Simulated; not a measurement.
**Relaxing random alloy of the monolayer 2H MoS2-MoSe2 line, x = 0.88 (75 atoms)**

Wanted: the relaxed structure of random alloy of the monolayer 2H MoS2-MoSe2 line, x = 0.88 (75 atoms) and its electronic structure.

Calculated with an electronic-structure code; Kohn-Sham DFT, PBE, PAW (set soft_2, large core), plane waves.

## Step 1: The starting structure

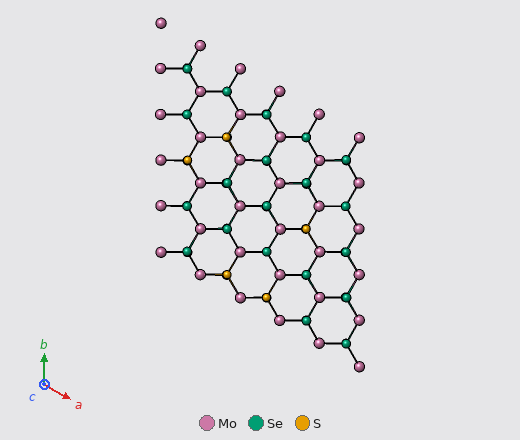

The cell as given, from above (molybdenum pink, selenium teal, sulfur orange). Bonds to atoms that aren't drawn are left out. Some periodic images of atoms are drawn too.

The cell holds 75 atoms: 25 Mo, 44 Se and 6 S. Cell: a = 16.512 Å, b = 16.512 Å, c = 18.500 Å, α = 90.0°, β = 90.0°, γ = 120.0°. It derives from MoS2 (monolayer 2H MoS2-MoSe2) and MoSe2, repeated 5×5×1. Monolayer 2H MoS2-MoSe2: 75 atoms, 44 of 50 S sites given to Se at random, cell and internal coordinates interpolated linearly between the end members (Vegard's rule); not relaxed, displaced by a Gaussian of 0.02 Å. Lattice constants are starting values near those of PBE. Vacuum lies along c.

Limits known from the start: The host structure and its lattice constant were typed by rule, without a check against the phase diagram. Only the Γ point is sampled in the main run, in a cell whose shortest periodic width is 14 Å.

## Step 2: Single point at the start

The forces at the start show how far the geometry lies from a minimum of this functional.

input.yaml reads:

```yaml
crystal:
  lattice:
    - [16.5125, 0.0, 0.0]
    - [-8.25625, 14.30024, 0.0]
    - [0.0, 0.0, 18.5]
  atoms:
    - { symbol: Mo, position: [0.00154, 0.99914, 0.49943] }
    - { symbol: Se, position: [0.13264, 0.06788, 0.58707] }
    - { symbol: Se, position: [0.13491, 0.0656, 0.41078] }
    - { symbol: Mo, position: [0.00072, 0.20204, 0.49777] }
    - { symbol: Se, position: [0.13267, 0.26613, 0.59079] }
    - { symbol: Se, position: [0.13188, 0.26643, 0.40949] }
    - { symbol: Mo, position: [0.00046, 0.40082, 0.49881] }
    - { symbol: S, position: [0.13535, 0.46793, 0.5901] }
    - { symbol: Se, position: [0.13395, 0.46571, 0.41031] }
    - { symbol: Mo, position: [0.99868, 0.59963, 0.50057] }
    - { symbol: Se, position: [0.13222, 0.66611, 0.58882] }
    - { symbol: Se, position: [0.13184, 0.66573, 0.41043] }
    - { symbol: Mo, position: [0.99881, 0.80033, 0.50179] }
    - { symbol: Se, position: [0.1341, 0.8664, 0.5886] }
    - { symbol: Se, position: [0.13361, 0.86903, 0.41049] }
    - { symbol: Mo, position: [0.19936, 0.00027, 0.50227] }
    - { symbol: S, position: [0.33391, 0.06753, 0.58989] }
    - { symbol: Se, position: [0.33211, 0.06507, 0.41006] }
    - { symbol: Mo, position: [0.20016, 0.20082, 0.50091] }
    - { symbol: Se, position: [0.33466, 0.26707, 0.59052] }
    - { symbol: Se, position: [0.3333, 0.26842, 0.41099] }
    - { symbol: Mo, position: [0.19998, 0.40068, 0.49992] }
    - { symbol: Se, position: [0.33577, 0.46879, 0.59192] }
    - { symbol: Se, position: [0.33063, 0.46465, 0.40989] }
    - { symbol: Mo, position: [0.20081, 0.60123, 0.50034] }
    - { symbol: S, position: [0.33067, 0.66624, 0.59046] }
    - { symbol: Se, position: [0.33414, 0.66773, 0.4102] }
    - { symbol: Mo, position: [0.19989, 0.80026, 0.50044] }
    - { symbol: Se, position: [0.33366, 0.86683, 0.58884] }
    - { symbol: Se, position: [0.33388, 0.86684, 0.41166] }
    - { symbol: Mo, position: [0.40158, 0.00026, 0.49959] }
    - { symbol: S, position: [0.53286, 0.06726, 0.58964] }
    - { symbol: Se, position: [0.53295, 0.06673, 0.40977] }
    - { symbol: Mo, position: [0.40053, 0.19937, 0.50132] }
    - { symbol: Se, position: [0.53424, 0.2675, 0.58838] }
    - { symbol: Se, position: [0.53406, 0.2677, 0.40941] }
    - { symbol: Mo, position: [0.3997, 0.40005, 0.49852] }
    - { symbol: Se, position: [0.53431, 0.46785, 0.58863] }
    - { symbol: Se, position: [0.53284, 0.46483, 0.4104] }
    - { symbol: Mo, position: [0.39883, 0.60157, 0.50044] }
    - { symbol: Se, position: [0.53276, 0.66558, 0.59094] }
    - { symbol: Se, position: [0.53442, 0.66407, 0.41178] }
    - { symbol: Mo, position: [0.40221, 0.80047, 0.4987] }
    - { symbol: Se, position: [0.53425, 0.86641, 0.58891] }
    - { symbol: Se, position: [0.53223, 0.86744, 0.4113] }
    - { symbol: Mo, position: [0.59961, 0.00073, 0.49876] }
    - { symbol: Se, position: [0.73434, 0.06673, 0.58936] }
    - { symbol: Se, position: [0.73382, 0.06788, 0.41125] }
    - { symbol: Mo, position: [0.60074, 0.20019, 0.50008] }
    - { symbol: Se, position: [0.73424, 0.26699, 0.5903] }
    - { symbol: S, position: [0.73126, 0.26326, 0.41156] }
    - { symbol: Mo, position: [0.60296, 0.40062, 0.49989] }
    - { symbol: S, position: [0.73308, 0.4665, 0.58958] }
    - { symbol: Se, position: [0.73161, 0.46594, 0.40936] }
    - { symbol: Mo, position: [0.60009, 0.59959, 0.50054] }
    - { symbol: Se, position: [0.73381, 0.66805, 0.58979] }
    - { symbol: Se, position: [0.73466, 0.66401, 0.40974] }
    - { symbol: Mo, position: [0.60286, 0.80354, 0.49973] }
    - { symbol: Se, position: [0.73323, 0.86635, 0.591] }
    - { symbol: Se, position: [0.73346, 0.86762, 0.41009] }
    - { symbol: Mo, position: [0.79868, 0.00044, 0.50054] }
    - { symbol: Se, position: [0.93482, 0.06651, 0.58889] }
    - { symbol: Se, position: [0.93418, 0.067, 0.41074] }
    - { symbol: Mo, position: [0.80072, 0.20162, 0.5004] }
    - { symbol: Se, position: [0.93642, 0.26822, 0.59027] }
    - { symbol: Se, position: [0.93178, 0.26751, 0.41089] }
    - { symbol: Mo, position: [0.80171, 0.40146, 0.49957] }
    - { symbol: Se, position: [0.93394, 0.46588, 0.59167] }
    - { symbol: Se, position: [0.93049, 0.4642, 0.40865] }
    - { symbol: Mo, position: [0.79814, 0.59843, 0.50211] }
    - { symbol: Se, position: [0.932, 0.66479, 0.59077] }
    - { symbol: Se, position: [0.93176, 0.66494, 0.41139] }
    - { symbol: Mo, position: [0.80045, 0.79939, 0.50152] }
    - { symbol: Se, position: [0.93462, 0.86893, 0.5901] }
    - { symbol: Se, position: [0.9353, 0.86682, 0.40912] }
kpoints:
  mp_grid: { grid: [1, 1, 1] }
hamiltonian:
  xc: pbe
  pseudopotentials: { kind: paw, core: large }
scf:
  occupations: { method: fermi_dirac, width: 0.025 }
output:
  forces: true
```

Command:

```
> dft run input.yaml --threads 5 --pin off --max-ram 76800MiB --backend cuda --events-out ev --progress --plain --runs-dir out
```

Numbers of over 12 decimals in the logs are rounded to 6 here.

What it wrote:

```text
Engine: dft, x86_64-unknown-linux-gnu
Pseudopotentials: kind: paw
Pseudopotential: Mo, paw, valence charge 14, recommended cutoff 420 eV (normal), Mo.paw
Pseudopotential: Se, paw, valence charge 6, recommended cutoff 420 eV (normal), Se.paw#standard-large-core
Pseudopotential: S, paw, valence charge 6, recommended cutoff 420 eV (normal), S.paw
[... 5 lines on functional and potentials left out ...]
device memory: the entry about to start is reckoned to put 7.2 GiB on a device that reports 78.0 GiB free
GPU FFT provider: cuFFT
GPU libraries: cuBLAS 13.8.2, cuFFT 12.4.0, cuSOLVER 12.3.4
Crystal: 75 atoms, lattice volume = 4368.455 Å³
Basis set: ecut = 420 eV, 85453 PW (Γ), exchange–correlation on 240×240×250 points (8 copies of the dense FFT grid, shifted against one another)
Bands: 400, of which v1, the nominal top of the filled ones, is band 325 counted from 1 (324 counted from 0)
Symmetry: 1 space group operations
Space group: P1 (ITA 1), of the structure as read, at distance tolerance 1.6e-4 Å
k-points: 1
[... 7 lines on functional and potentials left out ...]
Initial density: superposition of atomic densities (neutral atoms: chi_scale 0, normalization atom)
Initial wavefunctions: pseudopotential atomic-orbital guess
GPU buffer pool allocated for 1800000 grid points (all kernels)
GPU transforms: local potential and band sums: pruned to the plane-wave sphere, on 120×120×125
Functional: x = pbe(κ = 0.804, μ = 0.219515), c = pbe(β = 0.066725)
SCF iter   1: F=—  HF=-242833.321166 eV  |F-HF|=—  |Δ(HF+E_count)|=         —  Δρ=4.33e-2  dr2=1.24e2  ethr=3.10e-3  ⟨swp⟩=10.0  Hψ=2124  notcnv=0
preconditioner: auto → Resta (q_TF=auto, 1.986 Å⁻¹)  ε∞=3.2  [insulator: Δε(μ)=1.804 eV  Ē_g=7.976 eV  σ=0.025 eV  W_gap=1.00  n_scr=562 (ndim 8)  ℏωp=11.9 eV  f_vac=0.607  D(μ)=0.00/eV (n_scr^D=0)  ε∞_Penn≈3.2  vacuum switching on, ρ_ref=4.6e-3 e/Å³]
SCF iter   2: F=—  HF=-242820.739772 eV  |F-HF|=—  |Δ(HF+E_count)|=    1.26e1  Δρ=2.85e-2  dr2=1.23e2  ethr=3.10e-3  ⟨swp⟩=4.0  Hψ=876  notcnv=0  defer=64
SCF iter   3: F=—  HF=-242807.452656 eV  |F-HF|=—  |Δ(HF+E_count)|=    1.33e1  Δρ=1.24e-2  dr2=7.26e0  ethr=3.10e-3  ⟨swp⟩=4.0  Hψ=734  notcnv=0  defer=28
automatic band count: iteration 3 solves 377 bands in place of 400: the levels show a gap, and the empty bands left out lie too high to hold charge; the band table lists the bands solved (type scf.n_extra_bands for more)
SCF iter   4: F=—  HF=-242806.674834 eV  |F-HF|=—  |Δ(HF+E_count)|=   7.78e-1  Δρ=8.67e-3  dr2=1.15e1  ethr=1.12e-3  ⟨swp⟩=5.0  Hψ=1250  notcnv=0  defer=35
SCF iter   5: F=—  HF=-242805.776615 eV  |F-HF|=—  |Δ(HF+E_count)|=   8.98e-1  Δρ=2.76e-3  dr2=5.04e-1  ethr=1.12e-3  ⟨swp⟩=4.0  Hψ=1003  notcnv=0  defer=28
SCF iter   6: F=—  HF=-242805.725839 eV  |F-HF|=—  |Δ(HF+E_count)|=   5.08e-2  Δρ=1.34e-3  dr2=2.23e-1  ethr=7.76e-5  ⟨swp⟩=4.0  Hψ=778  notcnv=0  defer=28
SCF iter   7: F=—  HF=-242805.716004 eV  |F-HF|=—  |Δ(HF+E_count)|=   9.84e-3  Δρ=9.24e-4  dr2=9.14e-2  ethr=3.43e-5  ⟨swp⟩=4.0  Hψ=503  notcnv=0  defer=28
SCF iter   8: F=—  HF=-242805.707537 eV  |F-HF|=—  |Δ(HF+E_count)|=   8.47e-3  Δρ=2.57e-4  dr2=5.13e-3  ethr=1.41e-5  ⟨swp⟩=2.0  Hψ=504  notcnv=0  defer=28
SCF iter   9: F=—  HF=-242805.707235 eV  |F-HF|=—  |Δ(HF+E_count)|=   3.02e-4  Δρ=2.51e-4  dr2=6.87e-3  ethr=7.89e-7  ⟨swp⟩=3.0  Hψ=645  notcnv=0  defer=28
SCF iter  10: F=—  HF=-242805.707462 eV  |F-HF|=—  |Δ(HF+E_count)|=   2.27e-4  Δρ=1.05e-4  dr2=1.64e-3  ethr=7.89e-7  ⟨swp⟩=3.0  Hψ=575  notcnv=0  defer=28
SCF iter  11: F=—  HF=-242805.707850 eV  |F-HF|=—  |Δ(HF+E_count)|=   3.88e-4  Δρ=6.69e-5  dr2=5.69e-4  ethr=2.53e-7  ⟨swp⟩=3.0  Hψ=619  notcnv=0  defer=28
SCF iter  12: F=—  HF=-242805.706614 eV  |F-HF|=—  |Δ(HF+E_count)|=   1.24e-3  Δρ=1.94e-5  dr2=2.39e-5  ethr=8.75e-8  ⟨swp⟩=2.0  Hψ=508  notcnv=0  defer=28
SCF iter  13: F=—  HF=-242805.703844 eV  |F-HF|=—  |Δ(HF+E_count)|=   2.77e-3  Δρ=1.11e-5  dr2=7.91e-6  ethr=3.67e-9  ⟨swp⟩=2.0  Hψ=552  notcnv=0  defer=28
SCF iter  14: F=—  HF=-242805.703845 eV  |F-HF|=—  |Δ(HF+E_count)|=   1.87e-6  Δρ=1.03e-5  dr2=1.43e-5  ethr=1.22e-9  ⟨swp⟩=2.0  Hψ=524  notcnv=0  defer=28
SCF iter  15: F=—  HF=-242805.703845 eV  |F-HF|=—  |Δ(HF+E_count)|=   6.77e-7  Δρ=3.83e-6  dr2=8.53e-7  ethr=1.22e-9  ⟨swp⟩=2.0  Hψ=511  notcnv=0  defer=28
SCF iter  16: F=—  HF=-242805.703845 eV  |F-HF|=—  |Δ(HF+E_count)|=   7.08e-8  Δρ=2.68e-6  dr2=6.55e-7  ethr=1.31e-10  ⟨swp⟩=3.0  Hψ=655  notcnv=0  defer=28
SCF iter  17: F=—  HF=-242805.703845 eV  |F-HF|=—  |Δ(HF+E_count)|=   2.26e-8  Δρ=1.49e-6  dr2=1.33e-7  ethr=1.01e-10  ⟨swp⟩=2.0  Hψ=483  notcnv=0  defer=28
SCF iter  18: F=-242805.703845 eV  HF=-242805.703845 eV  |F-HF|=4.08e-8  |Δ(HF+E_count)|=   1.46e-8  Δρ=7.71e-7  dr2=5.78e-8  ethr=1.54e-11  ⟨swp⟩=4.0  Hψ=1176  notcnv=0
SCF 1 converged in 18 iterations: F = -242805.703845 eV  dr2 = 5.78e-8
  greatest PAW one-centre occupation: 0.998 electrons in one spin orbital (limit 2), on the Mo atom at site 0 (counted from 0), in its partial waves of l = 0
SCF converged after 18 iterations
Free energy (F): -242805.703845 eV
Harris-Foulkes:  -242805.703845 eV  (|F-HF|=4.08e-8)
Internal energy: -242805.703845 eV  (E = F + TS)
E sigma→0 (E₀):  -242805.703845 eV
Fermi energy:    0.674950 eV
--- Per-component energies (eV) ---
  E_band       = -10537.529614
  E_kinetic    = 16105.395502
  E_local      = -327647.476830  (includes V_loc(G=0)·N_el)
  E_nonlocal   = 6103.050795
  E_hartree    = 154378.225784
  E_xc         = -13550.586604
  E_vxc        = -9846.062850  (∫ρ·V_xc dr)
  E_paw        = -180637.497970  (= ΣΔE_a)
  E_vpaw       = -4008.899850  (= ΣTr[D̂ρ^β])
  E_aug_tail   = 0.001204  (compensation charges beyond the density's cutoff)
  E_ewald      = 102443.184274
  E_smearing   = -0.000000  (= −TS)
  E_closure    = 0.000000  (closes the sum)
  Σ components = -242805.703845   (vs F -242805.703845, Δ=0.00e0)
--- Forces (eV/Å), atoms counted from 1 ---
  atom   1  Mo    -0.58948410     0.12284447    -0.32276176
  atom   2  Se     0.17334929    -0.04074874     1.25716851
  atom   3  Se    -0.11656117     0.29219927    -0.33009776
  atom   4  Mo     0.08481105    -0.33856084     0.97384390
  atom   5  Se    -0.08940894     0.24549396    -0.09265760
  atom   6  Se     0.35336788     0.18854769    -0.23019983
  atom   7  Mo     0.46407067     0.40413367     1.21466208
  atom   8  S     -0.15666099    -0.01729111    -1.92421082
  atom   9  Se    -0.17873694     0.36244892    -0.27434638
  atom  10  Mo     0.22169915    -0.54132697    -0.19520061
  atom  11  Se     0.11821040     0.05804161     0.47494259
  atom  12  Se     0.06047813     0.11534233    -0.17559786
  atom  13  Mo     0.38709993    -0.26556720    -0.64190863
  atom  14  Se    -0.17434087     0.00593348     0.88350934
[...]
atom  74  Se    -0.05137158    -0.22032690     0.51282203
  atom  75  Se    -0.29406538    -0.21502092     0.07802443
  max |Σ_I F_I| component: 4.84e-5 eV/Å
```

Run time: 5.5 s. Hardware: 1 × NVIDIA H100 80GB HBM3 with 5 threads of AMD EPYC 7R13 (Zen 3), shared host; peak memory 1.8 GiB.

That memory is the host's; the program planned up to 7.2 GiB on the GPU.

The program notes that potentials were chosen by core size.

Numbers from this run:

| Property | Result |
| --- | --- |
| free energy | -242805.7038 eV |
| free energy per atom | -3237.4094 eV/atom |
| SCF cycles | 18 |
| r.m.s. force component | 0.5042 eV/Å |
| longest force | 1.931 eV/Å |
| Fermi energy | 0.6749 eV |

The r.m.s. force component of 0.50 eV/Å sets the starting point.

Length of the force by element:

```
element  coordination  atoms  mean length of the force (eV/Å)  spread  least  most
     Mo           all     25                            0.959   0.410  0.414  1.90
      S           all      6                             1.74   0.142   1.55  1.93
     Se           all     44                            0.467   0.220  0.151  1.27
```

## Step 3: Relaxation

With the cell held, the atoms are moved downhill towards a nearby minimum.

Changes to input.yaml since step 2:

```diff
@@ -16 +16,4 @@
   forces: true
+relax:
+  f_tol: 0.04
+  max_steps: 150
```

What it wrote:

```text
[...]
GPU FFT provider: cuFFT
GPU libraries: cuBLAS 13.8.2, cuFFT 12.4.0, cuSOLVER 12.3.4
Crystal: 75 atoms, lattice volume = 4368.455 Å³
Basis set: ecut = 420 eV, 85453 PW (Γ), exchange–correlation on 240×240×250 points (8 copies of the dense FFT grid, shifted against one another)
Bands: 400, of which v1, the nominal top of the filled ones, is band 325 counted from 1 (324 counted from 0)
Symmetry: 1 space group operations
[...]
k-points: 1
[...]
GPU buffer pool allocated for 1800000 grid points (all kernels)
[...]
SCF iter   1: F=—  HF=-242833.321125 eV  |F-HF|=—  |Δ(HF+E_count)|=         —  Δρ=4.33e-2  dr2=1.24e2  ethr=3.10e-3  ⟨swp⟩=10.0  Hψ=2124  notcnv=0
[...]
SCF iter  12: F=-242805.703839 eV  HF=-242805.703842 eV  |F-HF|=3.53e-6  |Δ(HF+E_count)|=   2.62e-5  Δρ=1.85e-5  dr2=1.96e-5  ethr=6.15e-9  ⟨swp⟩=3.0  Hψ=1519  notcnv=0
SCF 1 converged in 12 iterations: F = -242805.703839 eV  dr2 = 1.96e-5
[...]
relax step   1: F+E_penalty+E_count = -242805.70383857 eV  Δ(F+E_penalty+E_count) = +0.000e0 eV  max|allowed force component| = 1.924e0 eV/Å  Δτ_max = 0.0000 Å  (12 SCF iters, dr2 threshold 4.00e-5 eV, accepted)
[...]
relax step   2: F+E_penalty+E_count = -242806.93534333 eV  Δ(F+E_penalty+E_count) = -1.232e0 eV  max|allowed force component| = 9.168e-1 eV/Å  Δτ_max = 0.1988 Å  (8 SCF iters, dr2 threshold 1.00e-4 eV, accepted)
[...]
relax step   3: F+E_penalty+E_count = -242807.26229201 eV  Δ(F+E_penalty+E_count) = -3.269e-1 eV  max|allowed force component| = 1.410e-1 eV/Å  Δτ_max = 0.0723 Å  (8 SCF iters, dr2 threshold 5.25e-5 eV, accepted)
[...]
relax step   4: F+E_penalty+E_count = -242807.26565679 eV  Δ(F+E_penalty+E_count) = -3.365e-3 eV  max|allowed force component| = 1.206e-2 eV/Å  Δτ_max = 0.0145 Å  (8 SCF iters, accepted)
SCF converged after 8 iterations
Free energy (F): -242807.265657 eV
[...]
Internal energy: -242807.265657 eV  (E = F + TS)
E sigma→0 (E₀):  -242807.265657 eV
Fermi energy:    0.691446 eV
[...]
--- Forces (eV/Å), atoms counted from 1 ---
  atom   1  Mo    -0.00058298    -0.00117035     0.00004482
  atom   2  Se     0.00206279     0.00070467    -0.00121660
  atom   3  Se    -0.00233006    -0.00094418    -0.00207786
  atom   4  Mo     0.00206408     0.00069064    -0.00083184
  atom   5  Se    -0.00028842    -0.00106063     0.00091154
  atom   6  Se    -0.00058913     0.00052211    -0.00047912
  atom   7  Mo    -0.00103093     0.00011389     0.00485661
  atom   8  S     -0.00316125    -0.00321194     0.00036076
  atom   9  Se     0.00105126    -0.00016137    -0.00031342
  atom  10  Mo     0.00218895     0.00102975     0.00053264
  atom  11  Se    -0.00139109     0.00076871     0.00182581
  atom  12  Se     0.00189847    -0.00017994     0.00182141
  atom  13  Mo    -0.00057856     0.00036362     0.00059073
  atom  14  Se     0.00007331    -0.00093741     0.00055283
[...]
atom  74  Se     0.00063562     0.00061888    -0.00002327
  atom  75  Se     0.00035710     0.00077061    -0.00124106
  max |Σ_I F_I| component: 6.70e-5 eV/Å
--- Relaxed structure (4 steps of the walk, 4 accepted, 0 SCFs on fresh bases) ---
  F+E_penalty+E_count = -242807.26565679 eV   max|allowed force component| = 1.206e-2 eV/Å
  atoms:
    - { symbol: Mo, position: [0.000450494, 1.000171, 0.501819] }
    - { symbol: Se, position: [0.135396, 0.066969, 0.591446] }
    - { symbol: Se, position: [0.133364, 0.066791, 0.410709] }
    - { symbol: Mo, position: [-0.000100177, 0.200463, 0.501428] }
[...]
- { symbol: Se, position: [0.933398, 0.866769, 0.411298] }
```

Wall time 9.8 s (1 × NVIDIA H100 80GB HBM3 with 5 threads); peak memory 1.8 GiB.

That memory is the host's; the program planned up to 7.2 GiB on the GPU.

The steps of the relaxation:

```
step  energy less that of the first step (eV)  largest force component (eV/Å)
   1                                   0.0000                          1.9242
   2                                  -1.2315                          0.9168
   3                                  -1.5585                          0.1410
   4                                  -1.5618                          0.0121
```

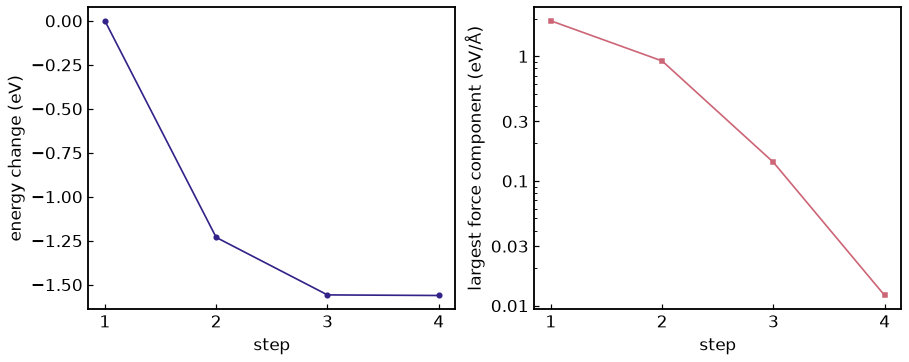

Energy and largest force along the relaxation.

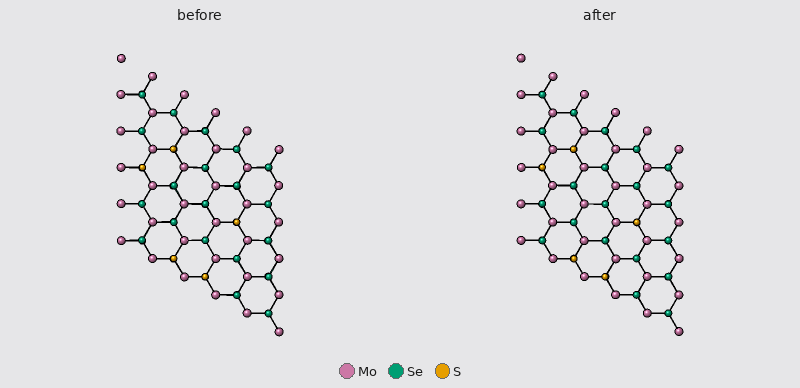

The structure before and after the relaxation, drawn at the same scale. Bonds to atoms that aren't drawn are left out.

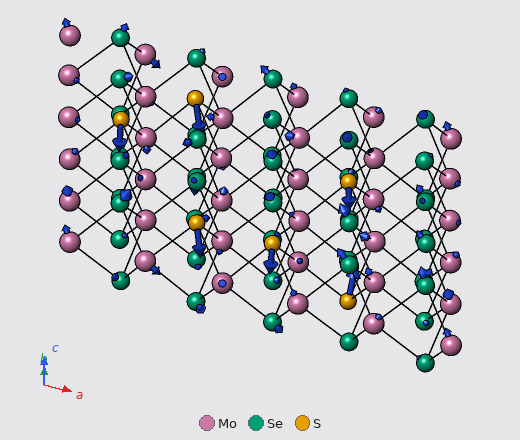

Displacements in the relaxation, exaggerated; the longest in the cell stands for 0.19 Å. Bonds to atoms that aren't drawn are left out. Some periodic images of atoms are drawn too.

The atoms that moved most (Å):

```
atom      dx      dy      dz  length
 S26   0.027   0.002  -0.186   0.188
 S51   0.011   0.051   0.164   0.172
  S8  -0.014   0.007  -0.170   0.171
 S17   0.028  -0.012  -0.166   0.169
 S32  -0.009  -0.007  -0.153   0.153
 S53   0.006  -0.007  -0.133   0.133
 Se2   0.053  -0.013   0.081   0.098
Se50  -0.037  -0.002   0.073   0.082
```

The relaxation changed the energy by -20.8 meV/atom, and atoms moved by 0.064 Å r.m.s., 0.19 Å at most.

[end of part 1 of 3]

[Logs are printed without paths, hosts, clocks, repeated set-up lines and the standing remarks that a program may print on its own settings, such as how far it seeks lower states.]

[Hosts, paths, dates, database ids (printed as entryN), source tags and the programs' standing remarks are cut or masked in the printed files.]
